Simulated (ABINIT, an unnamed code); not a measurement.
# HfO2 (P-3m1): zone-centre phonons, part 3 of 3

Aim: the zone-centre modes of HfO2 (P-3m1).

ABINIT 10.8.3; DFT LDA, scalar-relativistic, plane waves, PseudoDojo norm-conserving pseudopotentials.

So far. Step 7 (Linear response at Γ): The acoustic modes at Γ come out as far as 3.0 cm⁻¹ from zero, where they should vanish, a small numerical error; the Born charges miss their sum rule by 0.0011 e, which is good. Step 8 (Modes with the sum rule): The rule moves no optical mode by more than 0.1 cm⁻¹.

The structure was built from a prototype and need not be the compound's stable phase.

### 9. Cross-check with the unnamed code

The same cell, potentials and cutoff go through another code, on another k mesh. Its k mesh is centred on Γ.

This step: DFT LDA, scalar-relativistic, plane waves, PseudoDojo norm-conserving pseudopotentials (unnamed code).

Input file input.yaml:

```yaml
crystal:
  lattice:
    - [3.1770080182, 0.0, 0.0]
    - [-1.5885040093, 2.7513696516, 0.0]
    - [0.0, 0.0, 4.5581938128]
  atoms:
    - { symbol: Hf, position: [0.0, 0.0, 0.0] }
    - { symbol: O, position: [0.3333333333, 0.6666666667, 0.2071071478] }
    - { symbol: O, position: [0.6666666667, 0.3333333333, 0.7928928522] }
kpoints:
  mp_grid: { grid: [9, 9, 4] }
hamiltonian:
  xc: lda
  pseudopotentials: { kind: nc, accuracy: standard }
scf:
  occupations: { method: fixed }
output:
  eigenvalues: true
basis:
  ecutwfc: 979.61
phonons:
  method: dfpt
  dielectric: true
  rigid_motions: translations
```

Command:

```console
dft run input.yaml --threads 8 --pin off --max-ram 16384MiB --backend cpu --events-out ev --progress --plain --runs-dir out
```

The program printed:

```text
Warning: basis.ecutwfc = 979.61 eV is below the records' recommended 1142.878222 eV, and the density's cutoff is lower with it unless basis.ecutrho_ratio is high enough to keep the records' density cutoff: compare with a run at a higher cutoff
Engine: dft, aarch64-unknown-linux-gnu
Pseudopotentials: kind: nc
Pseudopotential: Hf, nc, valence charge 12, recommended cutoff 789.130201 eV (normal), Hf.nc.paw (PseudoDojo's, or run here from an input of PseudoDojo's; its table is named by hamiltonian.pseudopotentials.accuracy)
Pseudopotential: O, nc, valence charge 6, recommended cutoff 1142.878222 eV (normal), O.nc.paw (PseudoDojo's, or run here from an input of PseudoDojo's; its table is named by hamiltonian.pseudopotentials.accuracy)
Functional definition: SPW92
  exchange = slater_x
  correlation = pw_c
Crystal: 3 atoms, lattice volume = 39.844 Å³
Basis set: ecut = 979.61 eV, 2753 PW (Γ), exchange–correlation on 72×72×96 points (8 copies of the dense FFT grid, shifted against one another)
Bands: 16, of which v1, the nominal top of the filled ones, is band 12 counted from 1 (11 counted from 0)
Symmetry: 12 space group operations
k-points: 95 of 324 (irreducible under 2 space group operations, time reversal used)
Non-local potential: Hf, projectors of the file, l = 0: 2, l = 1: 2, l = 2: 2, l = 3: 2
Non-local potential: O, projectors of the file, l = 0: 2, l = 1: 2, l = 2: 1
Initial density: superposition of atomic densities (chi_scale 0.1, normalization cell, long waves kept (reshape's long-wave potential 0.02 eV rms))
Initial wavefunctions: pseudopotential atomic-orbital guess
Functional: x = slater, c = lda
SCF iter   1: F=—  HF=-2441.095718 eV  |F-HF|=—  |Δ(HF+E_count)|=         —  Δρ=6.09e-2  dr2=1.94e0  ethr=3.10e-3  ⟨swp⟩=6.2  Hψ=7880  notcnv=0  defer=182
preconditioner: auto → none  [insulator: Δε(μ)=4.939 eV  Ē_g=12.530 eV  n_scr=8 (ndim 8)  ℏωp=23.5 eV  f_vac=0.000  ε∞_Penn≈4.5]
SCF iter   2: F=—  HF=-2440.339541 eV  |F-HF|=—  |Δ(HF+E_count)|=   7.56e-1  Δρ=2.65e-2  dr2=1.16e-1  ethr=3.10e-3  ⟨swp⟩=3.6  Hψ=3792  notcnv=0  defer=173
SCF iter   3: F=—  HF=-2440.318760 eV  |F-HF|=—  |Δ(HF+E_count)|=   2.08e-2  Δρ=9.27e-3  dr2=3.36e-2  ethr=4.84e-4  ⟨swp⟩=2.9  Hψ=2730  notcnv=0  defer=188
SCF iter   4: F=—  HF=-2440.315355 eV  |F-HF|=—  |Δ(HF+E_count)|=   3.40e-3  Δρ=7.49e-3  dr2=1.35e-2  ethr=1.40e-4  ⟨swp⟩=2.9  Hψ=2981  notcnv=0  defer=188
SCF iter   5: F=—  HF=-2440.312223 eV  |F-HF|=—  |Δ(HF+E_count)|=   3.13e-3  Δρ=1.00e-3  dr2=2.00e-4  ethr=5.63e-5  ⟨swp⟩=2.5  Hψ=2529  notcnv=0  defer=181
SCF iter   6: F=—  HF=-2440.312168 eV  |F-HF|=—  |Δ(HF+E_count)|=   5.50e-5  Δρ=1.73e-4  dr2=4.97e-6  ethr=8.31e-7  ⟨swp⟩=3.1  Hψ=2798  notcnv=0  defer=165
SCF iter   7: F=—  HF=-2440.312167 eV  |F-HF|=—  |Δ(HF+E_count)|=   5.25e-7  Δρ=3.09e-5  dr2=1.00e-7  ethr=2.07e-8  ⟨swp⟩=2.6  Hψ=2772  notcnv=0  defer=135
SCF iter   8: F=—  HF=-2440.312169 eV  |F-HF|=—  |Δ(HF+E_count)|=   2.39e-6  Δρ=5.34e-6  dr2=7.94e-9  ethr=4.17e-10  ⟨swp⟩=2.8  Hψ=2942  notcnv=0  defer=112
SCF iter   9: F=—  HF=-2440.312169 eV  |F-HF|=—  |Δ(HF+E_count)|=   1.93e-9  Δρ=1.38e-6  dr2=4.74e-10  ethr=3.31e-11  ⟨swp⟩=2.6  Hψ=2519  notcnv=0  defer=111
SCF iter  10: F=-2440.312169 eV  HF=-2440.312169 eV  |F-HF|=3.18e-12  |Δ(HF+E_count)|=  1.36e-10  Δρ=1.89e-7  dr2=5.49e-12  ethr=1.00e-12  ⟨swp⟩=13.2  Hψ=12182  notcnv=0
SCF 1 converged in 10 iterations: F = -2440.312169 eV  dr2 = 5.49e-12
NSCF: frozen V_eff on 4 k-points
DFPT response loops at Γ: preconditioner auto → none (the input reference at scf.mixing.eps_inf says where Resta's filter doesn't serve); β = 0.50; Broyden in place of MSR1
── the response to a field inside a basis, on 10×10×4 k-points: an SCF that follows is theirs, and a resumed run solves both again ──
Bands: 13, of which v1, the nominal top of the filled ones, is band 12 counted from 1 (11 counted from 0)
k-points: 110 of 400 (irreducible under 4 space group operations)
Initial density: handed on by an earlier stage of this run
Initial wavefunctions: pseudopotential atomic-orbital guess (no wavefunctions were taken with the density)
Eigensolver: Dense (110 Hₖ)
SCF iter   1: F=—  HF=-2440.315120 eV  |F-HF|=—  |Δ(HF+E_count)|=         —  Δρ=7.39e-4  dr2=1.87e-5  ethr=1.00e-1
preconditioner: auto → none  [insulator: Δε(μ)=4.729 eV  Ē_g=10.719 eV  n_scr=8 (ndim 8)  ℏωp=23.5 eV  f_vac=0.098  ε∞_Penn≈5.8]
SCF iter   2: F=—  HF=-2440.315123 eV  |F-HF|=—  |Δ(HF+E_count)|=   3.57e-6  Δρ=3.80e-4  dr2=6.40e-6  ethr=7.78e-8
SCF iter   3: F=—  HF=-2440.315124 eV  |F-HF|=—  |Δ(HF+E_count)|=   9.96e-7  Δρ=1.82e-4  dr2=2.18e-6  ethr=2.67e-8
SCF iter   4: F=-2440.315124 eV  HF=-2440.315124 eV  |F-HF|=4.68e-10  |Δ(HF+E_count)|=   2.65e-8  Δρ=1.19e-5  dr2=7.03e-9  ethr=9.08e-9
SCF 1 converged in 4 iterations: F = -2440.315124 eV  dr2 = 7.03e-9
DFPT response loops at Γ: mixed as the last ones told, above
SCF converged after 10 iterations
Free energy (F): -2440.312169 eV
Harris-Foulkes:  -2440.312169 eV  (|F-HF|=3.18e-12)
Internal energy: -2440.312169 eV  (E = F + TS)
E sigma→0 (E₀):  -2440.312169 eV
Fermi energy:    7.385242 eV
--- Per-component energies (eV) ---
  E_band       = -202.785484
  E_kinetic    = 1000.357994
  E_local      = -1840.030678  (includes V_loc(G=0)·N_el)
  E_nonlocal   = -76.551126
  E_hartree    = 609.299086
  E_xc         = -611.392240
  E_vxc        = -505.159866  (∫ρ·V_xc dr)
  E_ewald      = -1521.995204
  E_smearing   = -0.000000  (= −TS)
  E_closure    = 0.000000  (closes the sum)
  Σ components = -2440.312169   (vs F -2440.312169, Δ=0.00e0)
--- Band table (eV; the first three rows and the last of 95) ---
  k-point 0: bands = [... 8 lower, 3.3816, 7.1042, 7.1042, 7.2532, 12.6595, 12.6595, 12.7967, 15.6566]
  k-point 1: bands = [... 8 lower, 3.7264, 6.6388, 7.0636, 7.0636, 12.6065, 12.6065, 13.2948, 15.8442]
  k-point 2: bands = [... 8 lower, 4.3521, 5.8303, 7.0234, 7.0234, 12.5542, 12.5542, 13.8656, 16.1396]
  k-point 94: bands = [... 8 lower, 4.7804, 5.7310, 6.2788, 7.2089, 13.2727, 13.3954, 14.4038, 16.3957]
--- Phonons (Γ-DFPT): 4 representative perturbations + reference, on 95 of 324 k-points (Σ response iterations 12) ---
  k mesh reduced under 2 symmetry operations, with k and −k counted as one. Each operation leaves every solved perturbation unchanged. A smaller set is not considered because the run solves the response to a homogeneous field
  ASR residual: 2.546e-4 → 0.000e0 eV/Å²; symmetrization residual: 1.777e-6 eV/Å²
  ASR residual per site (eV/Å²): 1.09e-4 2.55e-4 2.55e-4
  Γ frequencies (cm⁻¹): 0.00 0.00 0.00 303.07 303.07 444.17 551.02 551.02 573.40
  ε∞ (high-frequency dielectric tensor):
        4.736382    -0.000000     0.000000
       -0.000000     4.736382    -0.000000
        0.000000    -0.000000     2.695968
  ε⁰ (static dielectric tensor: ions relaxed, cell fixed):
       23.210369    -0.000000    -0.000000
       -0.000000    23.210369     0.000000
       -0.000000     0.000000     4.133421
  ε⁰ − ε∞ (ionic part):
       18.473987    -0.000000    -0.000000
       -0.000000    18.473987     0.000000
       -0.000000     0.000000     1.437453
  softest optical mode at Γ: 303.07 cm⁻¹; the repairs (sum rule, projections) moved no ω² at Γ by more than (2.14 cm⁻¹)²
  Born effective charges Z* (e; rows j = field, columns β = displacement):
    site 0:
         6.10578   -0.00000   -0.00000
        -0.00000    6.10578    0.00000
        -0.00000    0.00000    2.49614
    site 1:
        -3.05289    0.00000    0.00000
         0.00000   -3.05289   -0.00000
         0.00000   -0.00000   -1.24807
    site 2:
        -3.05289    0.00000    0.00000
         0.00000   -3.05289   -0.00000
         0.00000   -0.00000   -1.24807
  Z* charge neutrality: 1.382e-3 e pre-enforcement
  solved inside a basis spanned on kpoints, on 10×10×4 k-points, its susceptibility summed on 12×12×6: ε∞ is read to err by 1.2e-2, Z* by 2.1e-2 e (field_mesh: kpoints solves on kpoints); Z* is corrected for what the basis lacks
  optical modes at Γ without the LO–TO term, one row a degenerate level:
      ω (cm⁻¹)  modes    IR ((D/Å)²/amu)
        303.07      2            63.3967
        444.17      1             5.2977
        551.02      2             0.0000
        573.40      1             0.0000
  optical modes at Γ + LO–TO along q̂ = [1.0000, 0.0000, 0.0000]:
      ω (cm⁻¹)  modes    IR ((D/Å)²/amu)
        303.07      1            31.6984
        444.17      1             5.2977
        551.02      2             0.0000
        573.40      1             0.0000
        670.90      1            31.6984
  optical modes at Γ + LO–TO along q̂ = [0.0000, 1.0000, 0.0000]:
      ω (cm⁻¹)  modes    IR ((D/Å)²/amu)
        303.07      1            31.6984
        444.17      1             5.2977
        551.02      2             0.0000
        573.40      1             0.0000
        670.90      1            31.6984
  optical modes at Γ + LO–TO along q̂ = [0.0000, 0.0000, 1.0000]:
      ω (cm⁻¹)  modes    IR ((D/Å)²/amu)
        303.07      2            63.3967
        549.98      1             5.2977
        551.02      2             0.0000
        573.40      1             0.0000
```

Wall time 28 s (8 threads of Arm Neoverse V1, shared host); peak memory 1.1 GiB; 3.5 min of CPU time.

This step gave:

* sum-rule residual before enforcement: 2.55e-4 eV/Å²
* miss of the charge sum rule: 0.001382 e
* estimated error of the dielectric tensor: 0.01186
* estimated error of the Born charges: 0.02057 e
* mean high-frequency dielectric constant: 4.056
* largest Born charge in size (third of the trace): 4.903 e
* highest mode moved by the LO-TO term: 670.9 cm⁻¹

Transverse modes. Infrared lines, with heights relative to the strongest:

```csv
position (cm⁻¹),label,"IR intensity ((D/Å)²/amu), degenerate modes summed, relative"
303,Eu,100
444,A2u,8.4
551,Eg,0.0
573,A1g,0.0
```

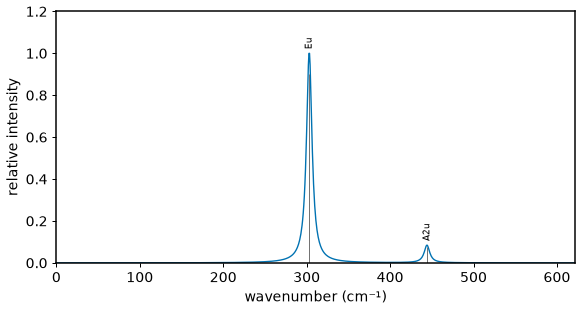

The infrared spectrum, broadened with Lorentzians of width 8 cm⁻¹; bars mark the lines.

### 10. The two compared: ABINIT PseudoDojo and the unnamed code, PseudoDojo

Worked out from the results:

```yaml
root_mean_square_difference: 0.01 cm⁻¹
largest_difference: 0.03 cm⁻¹
```

Frequencies side by side, by row:

```csv
q (reciprocal lattice),mode,ABINIT PseudoDojo (cm⁻¹),"unnamed code, PseudoDojo (cm⁻¹)"
0 0 0,1,0,0
0 0 0,2,0,0
0 0 0,3,0,0
0 0 0,4,303.1,303.1
0 0 0,5,303.1,303.1
0 0 0,6,444.2,444.2
0 0 0,7,551,551
0 0 0,8,551,551
0 0 0,9,573.4,573.4
```

The two runs side by side. Further quantities:

```csv
quantity,ABINIT PseudoDojo,"unnamed code, PseudoDojo"
mean ε∞,4.057,4.056
"largest Born charge in size (e; the first before, the second after the charge sum rule)",4.902,4.903
```

At the zone centre the largest difference (acoustic modes at Γ apart) is 0.005 % of the highest mode.

### 11. Outcome

| Item | Value |
| --- | --- |
| space group after relaxation | P-3m1 |
| volume per atom | 13.3 Å³ |
| highest optical zone-centre mode (no LO-TO term) | 573.4 cm⁻¹ |
| lowest optical zone-centre mode | 303.1 cm⁻¹ |
| highest mode moved by the LO-TO term | 670.8 cm⁻¹ |
| mean high-frequency dielectric constant | 4.06 |
| largest Born charge in size (third of the trace) | 4.90 e |
| mean static dielectric constant | 16.9 |
| imaginary optical modes at the zone centre (no q mesh in this session) | none |
| largest difference from the unnamed code, PseudoDojo | 0.03 cm⁻¹ |

**Reading.** At the LDA level the optical modes of HfO2 (P-3m1) at the zone centre (no LO-TO term) run from 303 to 573 cm⁻¹. The base run prints -0.95 GPa, mostly the error of a finite basis; the relaxation, with a smoothed and higher cutoff, had brought the cell to rest. Along the directions run, the highest mode that the macroscopic field moves lies at 671 cm⁻¹. Lattice motion raises the mean dielectric constant from 4.057 to 16.85. The Born charge of O is -2.452 e against a formal charge of -2, somewhat above it. ABINIT PseudoDojo and the unnamed code, PseudoDojo agree to 0.03 cm⁻¹ (0.005 % of the highest mode compared) on all solved modes but the acoustic ones at Γ, without the LO-TO term. These are harmonic frequencies at zero temperature: anharmonic shifts and linewidths and thermal expansion are left out. Spin-orbit coupling is left out, which can matter for the heavy elements here. The unnamed code warns that the cutoff lies 14 % under the one recommended for these files; agreement at one cutoff is not convergence. The structure is a hypothetical one, built on a prototype.

[Host names and launcher messages were left out of these logs when they were recorded.]

[Logs are printed without paths, hosts, clocks, repeated set-up lines and the standing remarks that a program may print on its own settings, such as how far it seeks lower states.]

[Hosts, paths, dates, database ids (printed as entryN), source tags and the programs' standing remarks are cut or masked in the printed files.]
